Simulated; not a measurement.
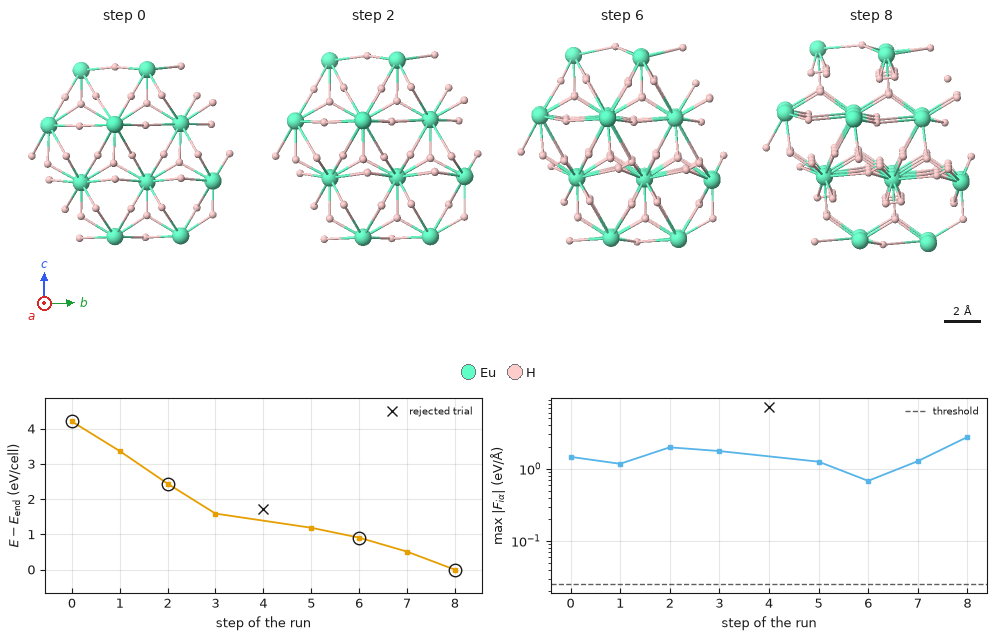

Frames of a relaxation of solid EuH4 (a generated structure, set up in P1) (coarse preliminary run), marked on the history of the run. A ball-and-stick model of the atoms within 5.8 Å of the atom that moves most (axes of the cell of the calculation), seen along the a axis.

Level of theory: DFT PBE, scalar-relativistic, plane waves, PAW. (plane-wave cutoff 420 eV; k-point mesh 6 × 6 × 4; occupations gaussian; smearing width 0.2 eV; collinear spin; cell and atoms relaxed; force threshold 0.025 eV/Å; at most 60 steps)

Question: What happens along the run?

Answer: The run was cut off at its time limit before the relaxation converged, so the last structure is only a point on the way. The largest move relative to the cell is that of an H atom, 0.91 Å along [1 1 −2]. By element the largest moves are H 0.91 Å, Eu 0.32 Å. The drawn cell changes as follows: a 3.625 → 3.927 Å (+8.3 %), b 3.664 → 3.801 Å (+3.7 %), c 6.234 → 6.956 Å (+11.6 %), α 89.3° → 95.5°, β 91.7° → 96.7°, γ 88.1° → 87.6°; the volume changes by +24.0 %. Some distances before and after: Eu–H 2.707 → 4.161 Å, Eu–H 2.586 → 3.632 Å, H–H 1.628 → 0.733 Å, H–H 1.714 → 0.854 Å. Near contacts open, among them: Eu–H (2.51 → 3.31 Å), Eu–H (2.56 → 3.42 Å), Eu–H (2.59 → 3.63 Å), Eu–H (2.68 → 3.51 Å). Bond angles that change, for instance: Eu–H–Eu 92.8° → 122.4°, H–Eu–H 86.3° → 63.0°, Eu–H–Eu 173.7° → 150.5°. The space group stays P1 (No. 1). The energy falls by 4.205 eV per cell of the calculation in 7 accepted moves (8 points after the start). Largest force component: 1.5 eV/Å at the start, 2.8 eV/Å at the end. Pressure: 5.83 GPa at the start and 3.28 GPa at the end. The line search rejected the trial step at point 4 of the run, counted from 0. The run took 6.1 min on 1 thread of Intel(R) Xeon(R) 6975P-C (Granite Rapids), on a shared host, peak memory 0.63 GiB. From step 0 to 2: an H atom moves most (0.35 Å), volume +9.3 %, energy −1.766 eV per cell of the calculation. From step 2 to 6: an H atom moves most (0.31 Å), volume +5.6 %, energy −1.531 eV per cell of the calculation. From step 6 to 8: H atoms move most (0.34 Å), volume +7.5 %, energy −0.908 eV per cell of the calculation.

```
step  E − E(0), meV/atom  largest force component, eV/Å  pressure, GPa  volume, Å³/atom      note
   0                0.00                         1.4674           5.83            8.272          
   1              -83.94                         1.1759           1.31            8.747          
   2             -176.58                         1.9890           0.84            9.038          
   3             -261.42                         1.7657           1.78            9.221          
   4             -248.55                         7.2882           5.55            9.333  rejected
   5             -301.63                         1.2579           1.36            9.367          
   6             -329.70                         0.6823           1.50            9.540          
   7             -369.31                         1.2787           1.98            9.779          
   8             -420.47                         2.7667           3.28           10.259
```

Limits of the set-up: 4f states are treated without a Hubbard U.
